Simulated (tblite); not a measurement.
## Geometry relaxation of C7H12F2Si (part 1 of 2)

The run: geometry relaxation of C7H12F2Si. Method and program: GFN2-xTB geometry optimisation, gas phase (tblite 0.8.0).

It belongs to a series of runs on one base structure; here: H on Si replaced by allyl.

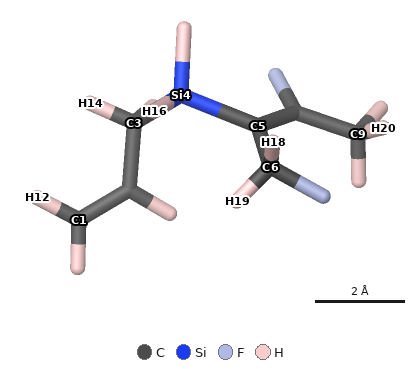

Figure 1. The structure as given in the input (stick view, seen at a tilt; atoms are numbered from 1 in the order of the input). Bond lengths as drawn: C–C 1.33 to 1.52 Å, C–F 1.36 to 1.37 Å, C–H 1.09 to 1.11 Å, C–Si 1.86 to 1.87 Å and H–Si 1.48 to 1.50 Å.

### Input file
```
{"job": {"kind": "relax", "xc": "GFN2-xTB", "basis": "xTB"}, "charge": 0, "multiplicity": 1}
C     -2.809400    -0.482700    -2.260900
C     -2.082800    -0.074000    -1.228000
C     -1.932900    -0.854800     0.071300
Si    -0.214100    -1.480700     0.432600
C      1.044200    -0.099400     0.463300
C      2.030000    -0.198000    -0.674600
F      2.824800     0.911500    -0.772200
C      1.008500     0.874100     1.398000
C      1.969300     2.004300     1.522600
F      0.015500     0.813600     2.331200
H     -2.896700     0.128800    -3.156800
H     -3.371700    -1.419100    -2.244900
H     -1.569700     0.882300    -1.270400
H     -2.622800    -1.708300     0.068100
H     -2.264400    -0.191400     0.892400
H      0.201700    -2.466700    -0.583700
H     -0.186900    -2.190700     1.750600
H      2.699500    -1.061200    -0.532700
H      1.529800    -0.295000    -1.632700
H      3.007500     1.666200     1.486100
H      1.821900     2.505700     2.494100
H      1.788200     2.754800     0.740900
```

The first line tells a small driver script what to run in tblite; the rest is the geometry in Å.

Hardware: 1 CPU thread, shared host.

Command:
```bash
OMP_NUM_THREADS=1 python <driver script> task.json out
```

### The program's output
```
step      E/eV     max force
  0    -877.19984    1.622
  1    -877.28736    0.997
  2    -877.31511    0.368
  3    -877.32833    0.249
  4    -877.33841    0.161
  5    -877.34188    0.149
  6    -877.34569    0.143
  7    -877.34857    0.118
  8    -877.35133    0.125
  9    -877.35336    0.109
 10    -877.35501    0.113
 11    -877.35658    0.114
 12    -877.35822    0.097
 13    -877.35976    0.086
 14    -877.36114    0.081
 15    -877.36253    0.090
 16    -877.36383    0.077
 17    -877.36481    0.072
 18    -877.36547    0.057
 19    -877.36603    0.059
 20    -877.36666    0.053
 21    -877.36736    0.059
 22    -877.36801    0.057
 23    -877.36854    0.054
 24    -877.36899    0.050
 25    -877.36938    0.040
 26    -877.36969    0.044
 27    -877.36995    0.038
 28    -877.37019    0.039
 29    -877.37048    0.036
 30    -877.37083    0.049
 31    -877.37121    0.054
 32    -877.37158    0.038
 33    -877.37193    0.041
 34    -877.37228    0.042
 35    -877.37261    0.051
 36    -877.37285    0.040
 37    -877.37302    0.034
 38    -877.37317    0.038
 39    -877.37336    0.050
 40    -877.37360    0.056
 41    -877.37382    0.036
 42    -877.37400    0.033
 43    -877.37417    0.035
 44    -877.37438    0.054
 45    -877.37465    0.059
 46    -877.37489    0.039
 47    -877.37505    0.024
 48    -877.37516    0.020
 49    -877.37527    0.029
 50    -877.37541    0.029
 51    -877.37555    0.027
 52    -877.37568    0.026
 53    -877.37579    0.025
 54    -877.37591    0.027
 55    -877.37606    0.031
 56    -877.37621    0.029
 57    -877.37634    0.025
 58    -877.37645    0.025
 59    -877.37656    0.025
 60    -877.37669    0.026
 61    -877.37683    0.025
 62    -877.37695    0.023
 63    -877.37703    0.018
 64    -877.37709    0.016
 65    -877.37714    0.016
 66    -877.37719    0.019
 67    -877.37724    0.015
 68    -877.37728    0.013
 69    -877.37731    0.012
 70    -877.37735    0.018
 71    -877.37739    0.018
 72    -877.37743    0.011
 73    -877.37745    0.009
```

### Trajectory as extended XYZ (Å, eV, eV/Å), 22 of the 74 frames kept, from step=0 to step=73
```
22
Properties=species:S:1:pos:R:3:forces:R:3 step=0 energy=-877.19984
C    -2.8094   -0.4827   -2.2609    0.0150   0.0920   0.1280
C    -2.0828   -0.0740   -1.2280   -0.1740  -0.5930   0.3500
C    -1.9329   -0.8548    0.0713   -1.2200   0.8410  -0.4870
Si   -0.2141   -1.4807    0.4326    0.4130  -1.0220   0.6420
C     1.0442   -0.0994    0.4633   -0.0330   0.6350   0.3200
C     2.0300   -0.1980   -0.6746    0.0820   0.2660   0.8200
F     2.8248    0.9115   -0.7722    0.2990   0.0890  -0.2460
C     1.0085    0.8741    1.3980    0.4600  -1.0080  -1.1850
C     1.9693    2.0043    1.5226   -0.2580   0.6330   0.7880
F     0.0155    0.8136    2.3312    0.3330   0.1130  -0.2120
H    -2.8967    0.1288   -3.1568   -0.0040  -0.2850   0.2570
H    -3.3717   -1.4191   -2.2449    0.3130   0.4080  -0.0250
H    -1.5697    0.8823   -1.2704    0.0020  -0.1860   0.0550
H    -2.6228   -1.7083    0.0681    0.1110   0.2050  -0.0840
H    -2.2644   -0.1914    0.8924    0.1810  -0.2350  -0.2770
H     0.2017   -2.4667   -0.5837   -0.0140   0.1200   0.0030
H    -0.1869   -2.1907    1.7506   -0.0410   0.2770  -0.3800
H     2.6995   -1.0612   -0.5327   -0.1030   0.1250   0.0370
H     1.5298   -0.2950   -1.6327   -0.2600  -0.0450  -0.1750
H     3.0075    1.6662    1.4861   -0.2670   0.0380  -0.1660
H     1.8219    2.5057    2.4941   -0.0210  -0.1880  -0.3080
H     1.7882    2.7548    0.7409    0.1840  -0.2810   0.1450
22
Properties=species:S:1:pos:R:3:forces:R:3 step=3 energy=-877.32833
C    -2.8088   -0.4792   -2.2553   -0.0080   0.0240   0.0110
C    -2.0888   -0.0848   -1.2201   -0.0360   0.0330   0.0410
C    -1.9614   -0.8369    0.0584    0.1620  -0.1440   0.1030
Si   -0.2110   -1.5100    0.4508   -0.1980   0.0780  -0.1290
C     1.0407   -0.0991    0.4569   -0.0350   0.0040  -0.0020
C     2.0311   -0.1870   -0.6574    0.0640   0.0400  -0.1350
F     2.8392    0.9150   -0.7827    0.1210   0.0050  -0.0870
C     1.0276    0.8621    1.3768    0.0790  -0.1200  -0.1410
C     1.9618    2.0146    1.5388   -0.0200  -0.0200   0.0260
F     0.0351    0.8167    2.3160    0.1800   0.0010  -0.1280
H    -2.8958    0.1176   -3.1474    0.0300  -0.0270  -0.0220
H    -3.3600   -1.4049   -2.2460    0.0210  -0.0300   0.0040
H    -1.5716    0.8676   -1.2665    0.0430  -0.0860   0.0660
H    -2.6236   -1.7007    0.0631   -0.1670   0.0260  -0.0820
H    -2.2601   -0.1946    0.8863   -0.0170   0.0800   0.0260
H     0.2022   -2.4631   -0.5855    0.0160  -0.0010  -0.0540
H    -0.1889   -2.1822    1.7421   -0.0380  -0.0300   0.1730
H     2.6947   -1.0545   -0.5285   -0.0360   0.0930   0.0830
H     1.5225   -0.2954   -1.6275   -0.0390   0.0280   0.1540
H     2.9926    1.6706    1.4798   -0.0340   0.0500  -0.0380
H     1.8161    2.5030    2.4950   -0.1440  -0.0110   0.1320
H     1.7961    2.7443    0.7472    0.0540   0.0070   0.0000
22
Properties=species:S:1:pos:R:3:forces:R:3 step=7 energy=-877.34857
C    -2.8090   -0.4776   -2.2502   -0.0240  -0.0420  -0.0660
C    -2.0927   -0.0877   -1.2114    0.0740   0.0420   0.0220
C    -1.9662   -0.8454    0.0670   -0.0900   0.0350  -0.0620
Si   -0.2220   -1.5130    0.4469    0.0650  -0.0400   0.0770
C     1.0415   -0.1030    0.4421    0.0060   0.0440   0.0240
C     2.0394   -0.1789   -0.6642   -0.0080  -0.0300  -0.0480
F     2.8581    0.9155   -0.7985   -0.0090  -0.0070  -0.0240
C     1.0420    0.8544    1.3613   -0.0170   0.0560   0.0300
C     1.9600    2.0160    1.5435    0.0330  -0.0140  -0.0520
F     0.0566    0.8136    2.3017   -0.0370  -0.0600   0.0270
H    -2.8898    0.1131   -3.1496    0.0380  -0.0420   0.0680
H    -3.3556   -1.4085   -2.2450    0.0220   0.0360   0.0120
H    -1.5614    0.8568   -1.2538    0.0090  -0.0530   0.0460
H    -2.6503   -1.6932    0.0521   -0.0740   0.0160   0.0400
H    -2.2603   -0.1881    0.8870   -0.0190  -0.0190   0.0340
H     0.2032   -2.4611   -0.5935   -0.0180   0.0180  -0.0020
H    -0.1969   -2.1787    1.7572   -0.0270   0.0760  -0.0700
H     2.6944   -1.0438   -0.5156    0.0630  -0.0310  -0.0200
H     1.5125   -0.2910   -1.6171    0.0370   0.0050  -0.0830
H     2.9917    1.6805    1.4769    0.0390   0.0560   0.0660
H     1.7905    2.4931    2.5075   -0.0520  -0.0870  -0.0600
H     1.8039    2.7464    0.7502   -0.0110   0.0410   0.0390
22
Properties=species:S:1:pos:R:3:forces:R:3 step=10 energy=-877.35501
C    -2.8064   -0.4802   -2.2488    0.0400  -0.0050   0.0000
C    -2.0901   -0.0894   -1.2093    0.0060  -0.0110   0.0310
C    -1.9765   -0.8476    0.0686    0.0400  -0.0090   0.0180
Si   -0.2206   -1.5131    0.4492   -0.0880   0.0500  -0.0510
C     1.0447   -0.0997    0.4364   -0.0260  -0.0360  -0.0130
C     2.0430   -0.1800   -0.6721   -0.0150  -0.0090   0.0010
F     2.8637    0.9137   -0.8084   -0.0310  -0.0040  -0.0080
C     1.0442    0.8559    1.3574    0.0040  -0.0320  -0.0360
C     1.9628    2.0159    1.5400   -0.0320  -0.0060   0.0100
F     0.0595    0.8041    2.3013    0.0350  -0.0130  -0.0240
H    -2.8820    0.1092   -3.1473    0.0280  -0.0180   0.0030
H    -3.3536   -1.4103   -2.2425    0.0140   0.0380   0.0150
H    -1.5522    0.8509   -1.2423   -0.0030  -0.0330  -0.0030
H    -2.6731   -1.6873    0.0525    0.0160   0.0330   0.0520
H    -2.2631   -0.1881    0.8909   -0.0180  -0.0320   0.0010
H     0.2011   -2.4580   -0.5971   -0.0190   0.0230   0.0250
H    -0.2043   -2.1689    1.7591   -0.0050   0.0330  -0.0040
H     2.7024   -1.0426   -0.5131   -0.0140   0.0060  -0.0760
H     1.5130   -0.2885   -1.6256    0.0900  -0.0340  -0.0260
H     3.0001    1.6917    1.4850   -0.0330   0.0350   0.0420
H     1.7718    2.4767    2.5053    0.0090   0.0150   0.0200
H     1.8052    2.7550    0.7550    0.0000   0.0100   0.0240
22
Properties=species:S:1:pos:R:3:forces:R:3 step=14 energy=-877.36114
C    -2.7939   -0.4832   -2.2462   -0.0100   0.0030  -0.0020
C    -2.0867   -0.0936   -1.2013   -0.0110   0.0230  -0.0090
C    -1.9848   -0.8493    0.0755   -0.0530   0.0300   0.0340
Si   -0.2333   -1.5058    0.4440    0.0580  -0.0280   0.0350
C     1.0435   -0.1041    0.4234    0.0220   0.0230  -0.0510
C     2.0446   -0.1833   -0.6825    0.0240  -0.0040  -0.0530
F     2.8617    0.9130   -0.8186   -0.0130   0.0360   0.0380
C     1.0484    0.8504    1.3454    0.0190  -0.0020  -0.0020
C     1.9581    2.0158    1.5411   -0.0060   0.0180   0.0380
F     0.0696    0.7906    2.2951   -0.0090  -0.0170  -0.0210
H    -2.8652    0.1022   -3.1461    0.0480   0.0090  -0.0280
H    -3.3497   -1.4060   -2.2362   -0.0140  -0.0270   0.0030
H    -1.5410    0.8398   -1.2314    0.0290   0.0360  -0.0140
H    -2.6925   -1.6770    0.0655    0.0200  -0.0650   0.0120
H    -2.2704   -0.1929    0.8976   -0.0120   0.0620   0.0500
H     0.1935   -2.4500   -0.5959   -0.0200  -0.0250  -0.0210
H    -0.2135   -2.1493    1.7589    0.0010   0.0100   0.0140
H     2.7081   -1.0422   -0.5282    0.0070  -0.0300  -0.0050
H     1.5327   -0.2957   -1.6433   -0.0250  -0.0350  -0.0440
H     3.0011    1.7101    1.5030   -0.0190  -0.0290  -0.0090
H     1.7535    2.4642    2.5092   -0.0150   0.0340   0.0370
H     1.8058    2.7656    0.7654   -0.0210  -0.0220   0.0000
22
Properties=species:S:1:pos:R:3:forces:R:3 step=17 energy=-877.36481
C    -2.7872   -0.4846   -2.2452   -0.0110   0.0070   0.0080
C    -2.0864   -0.0928   -1.1956   -0.0180   0.0220  -0.0020
C    -1.9944   -0.8461    0.0859    0.0220   0.0310  -0.0170
Si   -0.2361   -1.5025    0.4431    0.0040   0.0030   0.0240
C     1.0454   -0.1044    0.4081    0.0060   0.0370   0.0300
C     2.0484   -0.1859   -0.6961   -0.0100  -0.0030  -0.0220
F     2.8573    0.9175   -0.8192    0.0100  -0.0050  -0.0180
C     1.0536    0.8455    1.3367    0.0000   0.0300   0.0110
C     1.9532    2.0180    1.5480    0.0140  -0.0160  -0.0130
F     0.0748    0.7794    2.2870   -0.0300  -0.0490  -0.0330
H    -2.8468    0.0988   -3.1500    0.0440  -0.0460   0.0340
H    -3.3492   -1.4061   -2.2320    0.0200   0.0440  -0.0140
H    -1.5307    0.8377   -1.2280   -0.0260  -0.0360   0.0000
H    -2.6983   -1.6793    0.0766    0.0390   0.0120   0.0080
H    -2.2771   -0.1872    0.9085   -0.0090   0.0220   0.0070
H     0.1852   -2.4490   -0.5974   -0.0280  -0.0260  -0.0120
H    -0.2183   -2.1363    1.7622    0.0180  -0.0030   0.0170
H     2.7116   -1.0457   -0.5403    0.0240   0.0120   0.0140
H     1.5431   -0.3060   -1.6608   -0.0220   0.0180  -0.0140
H     2.9975    1.7168    1.5131   -0.0060  -0.0180   0.0000
H     1.7414    2.4634    2.5179   -0.0200  -0.0140  -0.0260
H     1.8026    2.7684    0.7720   -0.0220  -0.0220   0.0180
22
Properties=species:S:1:pos:R:3:forces:R:3 step=21 energy=-877.36736
C    -2.7834   -0.4840   -2.2412    0.0190  -0.0100   0.0030
C    -2.0892   -0.0903   -1.1893    0.0260  -0.0140   0.0110
C    -1.9956   -0.8382    0.0933    0.0140  -0.0040   0.0320
Si   -0.2363   -1.4986    0.4455    0.0070  -0.0020  -0.0050
C     1.0482   -0.1015    0.3997   -0.0020  -0.0500  -0.0320
C     2.0494   -0.1870   -0.7069    0.0100   0.0200   0.0230
F     2.8567    0.9186   -0.8258    0.0100   0.0010  -0.0410
C     1.0552    0.8444    1.3318   -0.0260  -0.0490  -0.0130
C     1.9508    2.0163    1.5514   -0.0320  -0.0130  -0.0010
F     0.0710    0.7622    2.2755   -0.0160   0.0070   0.0090
H    -2.8246    0.0895   -3.1501    0.0150   0.0230  -0.0330
H    -3.3476   -1.4011   -2.2320   -0.0300  -0.0370   0.0040
H    -1.5276    0.8334   -1.2259    0.0100   0.0540   0.0010
H    -2.6930   -1.6765    0.0856    0.0070   0.0140   0.0080
H    -2.2826   -0.1792    0.9151    0.0130   0.0030  -0.0070
H     0.1717   -2.4524   -0.5985   -0.0350   0.0170   0.0370
H    -0.2169   -2.1282    1.7682    0.0230   0.0080  -0.0140
H     2.7175   -1.0434   -0.5458   -0.0160   0.0220  -0.0070
H     1.5456   -0.3081   -1.6735    0.0000   0.0170   0.0340
H     2.9954    1.7168    1.5199   -0.0050  -0.0030   0.0010
H     1.7290    2.4597    2.5192    0.0020  -0.0130   0.0090
H     1.7959    2.7670    0.7782    0.0060   0.0080  -0.0200
22
Properties=species:S:1:pos:R:3:forces:R:3 step=24 energy=-877.36899
C    -2.7780   -0.4853   -2.2383    0.0220  -0.0160  -0.0190
C    -2.0874   -0.0893   -1.1840    0.0310   0.0110  -0.0370
C    -1.9937   -0.8324    0.1015   -0.0210   0.0100  -0.0210
Si   -0.2366   -1.4959    0.4473   -0.0030  -0.0150   0.0170
C     1.0499   -0.1047    0.3915    0.0060   0.0140   0.0180
C     2.0512   -0.1850   -0.7126    0.0150   0.0060  -0.0160
F     2.8582    0.9198   -0.8371    0.0010   0.0320  -0.0030
C     1.0529    0.8380    1.3265   -0.0050   0.0090   0.0120
C     1.9450    2.0124    1.5525   -0.0160  -0.0080  -0.0120
F     0.0658    0.7496    2.2672   -0.0030   0.0140   0.0090
H    -2.8055    0.0841   -3.1525   -0.0040  -0.0010   0.0250
H    -3.3491   -1.4002   -2.2315    0.0160   0.0100   0.0140
H    -1.5253    0.8356   -1.2240   -0.0020   0.0140   0.0040
H    -2.6880   -1.6717    0.0936   -0.0280  -0.0130   0.0120
H    -2.2847   -0.1725    0.9195    0.0210   0.0190   0.0250
H     0.1564   -2.4534   -0.5948   -0.0120  -0.0170  -0.0020
H    -0.2119   -2.1213    1.7712    0.0230   0.0030  -0.0040
H     2.7203   -1.0386   -0.5504    0.0080  -0.0220  -0.0110
H     1.5469   -0.3066   -1.6778   -0.0130  -0.0030   0.0010
H     2.9919    1.7164    1.5249   -0.0390  -0.0030  -0.0060
H     1.7195    2.4543    2.5206   -0.0020  -0.0250  -0.0010
H     1.7918    2.7660    0.7807    0.0070  -0.0190  -0.0060
22
Properties=species:S:1:pos:R:3:forces:R:3 step=28 energy=-877.37019
C    -2.7690   -0.4883   -2.2387    0.0110   0.0130   0.0090
C    -2.0814   -0.0878   -1.1842   -0.0150  -0.0020   0.0300
C    -1.9949   -0.8271    0.1048    0.0150  -0.0080   0.0150
Si   -0.2378   -1.4953    0.4494    0.0050  -0.0040  -0.0140
C     1.0522   -0.1060    0.3885   -0.0070  -0.0140  -0.0060
C     2.0541   -0.1827   -0.7173   -0.0180  -0.0060   0.0120
F     2.8581    0.9253   -0.8450   -0.0240  -0.0130   0.0160
C     1.0492    0.8349    1.3247   -0.0070   0.0000  -0.0090
C     1.9381    2.0090    1.5521    0.0040   0.0080   0.0090
F     0.0608    0.7440    2.2639   -0.0020   0.0040   0.0010
H    -2.7939    0.0810   -3.1517   -0.0080   0.0040  -0.0200
H    -3.3464   -1.3986   -2.2284    0.0290  -0.0100   0.0060
H    -1.5239    0.8400   -1.2226    0.0120  -0.0080  -0.0040
H    -2.6893   -1.6680    0.1011   -0.0150   0.0360  -0.0010
H    -2.2810   -0.1653    0.9246    0.0160   0.0020  -0.0220
H     0.1433   -2.4578   -0.5924   -0.0020  -0.0120  -0.0030
H    -0.2031   -2.1171    1.7741    0.0130  -0.0030   0.0080
H     2.7235   -1.0375   -0.5564    0.0030   0.0200  -0.0170
H     1.5454   -0.3055   -1.6802    0.0010   0.0000  -0.0010
H     2.9838    1.7139    1.5267    0.0150  -0.0220  -0.0080
H     1.7122    2.4461    2.5215   -0.0130   0.0100   0.0070
H     1.7894    2.7623    0.7800   -0.0140   0.0040  -0.0080
22
Properties=species:S:1:pos:R:3:forces:R:3 step=31 energy=-877.37121
C    -2.7580   -0.4887   -2.2379   -0.0280   0.0060   0.0060
C    -2.0778   -0.0856   -1.1801    0.0110   0.0130  -0.0120
C    -1.9940   -0.8232    0.1092    0.0130   0.0030   0.0080
Si   -0.2387   -1.4966    0.4494    0.0240  -0.0460   0.0140
C     1.0527   -0.1085    0.3861   -0.0250  -0.0230  -0.0120
C     2.0532   -0.1819   -0.7210   -0.0160  -0.0010  -0.0010
F     2.8530    0.9291   -0.8485   -0.0180   0.0010   0.0130
C     1.0450    0.8332    1.3216   -0.0030  -0.0260  -0.0060
C     1.9327    2.0071    1.5527   -0.0010  -0.0160  -0.0100
F     0.0564    0.7395    2.2606   -0.0040  -0.0010  -0.0080
H    -2.7848    0.0778   -3.1528    0.0080   0.0050  -0.0060
H    -3.3355   -1.3980   -2.2239    0.0130  -0.0390  -0.0100
H    -1.5201    0.8411   -1.2214    0.0290   0.0190   0.0150
H    -2.6958   -1.6571    0.1084   -0.0120   0.0100   0.0010
H    -2.2736   -0.1571    0.9262    0.0060   0.0200   0.0130
H     0.1308   -2.4657   -0.5918    0.0030   0.0080   0.0100
H    -0.1916   -2.1134    1.7784   -0.0020   0.0080  -0.0300
H     2.7279   -1.0335   -0.5659   -0.0080   0.0100   0.0030
H     1.5437   -0.3050   -1.6835   -0.0050   0.0020   0.0010
H     2.9776    1.7075    1.5266    0.0070   0.0080   0.0070
H     1.7022    2.4396    2.5234    0.0120   0.0240  -0.0160
H     1.7843    2.7588    0.7787   -0.0030   0.0140   0.0190
22
Properties=species:S:1:pos:R:3:forces:R:3 step=35 energy=-877.37261
C    -2.7487   -0.4879   -2.2352    0.0180  -0.0070   0.0070
C    -2.0697   -0.0804   -1.1776    0.0140  -0.0060   0.0030
C    -1.9898   -0.8160    0.1151   -0.0110   0.0180  -0.0080
Si   -0.2382   -1.5059    0.4503   -0.0410   0.0240  -0.0180
C     1.0485   -0.1159    0.3822    0.0050   0.0080   0.0010
C     2.0482   -0.1810   -0.7253    0.0010   0.0030  -0.0080
F     2.8406    0.9356   -0.8487   -0.0120   0.0150  -0.0010
C     1.0382    0.8264    1.3175    0.0030   0.0020   0.0040
C     1.9252    2.0009    1.5512   -0.0020   0.0010  -0.0040
F     0.0485    0.7342    2.2551   -0.0060  -0.0160  -0.0050
H    -2.7729    0.0744   -3.1539    0.0010  -0.0110   0.0220
H    -3.3165   -1.4047   -2.2207    0.0120   0.0120  -0.0080
H    -1.5101    0.8464   -1.2174   -0.0050  -0.0070   0.0030
H    -2.7049   -1.6392    0.1181    0.0170   0.0110   0.0060
H    -2.2599   -0.1424    0.9300    0.0190   0.0010   0.0000
H     0.1167   -2.4770   -0.5904    0.0220  -0.0170  -0.0170
H    -0.1761   -2.1105    1.7804   -0.0180  -0.0330   0.0250
H     2.7311   -1.0268   -0.5770   -0.0160  -0.0110   0.0190
H     1.5385   -0.3035   -1.6874   -0.0120   0.0020  -0.0090
H     2.9700    1.7002    1.5269   -0.0010   0.0210   0.0030
H     1.6938    2.4365    2.5207    0.0100  -0.0090  -0.0120
H     1.7770    2.7560    0.7803    0.0060  -0.0030  -0.0020
```

Run time: the GFN2-xTB geometry optimisation behind this (22 atoms in its input) needed 0.71 s of wall time on one thread of Arm Neoverse V1, with a peak memory of 0.18 GiB. The machine was shared, so the time is rough.
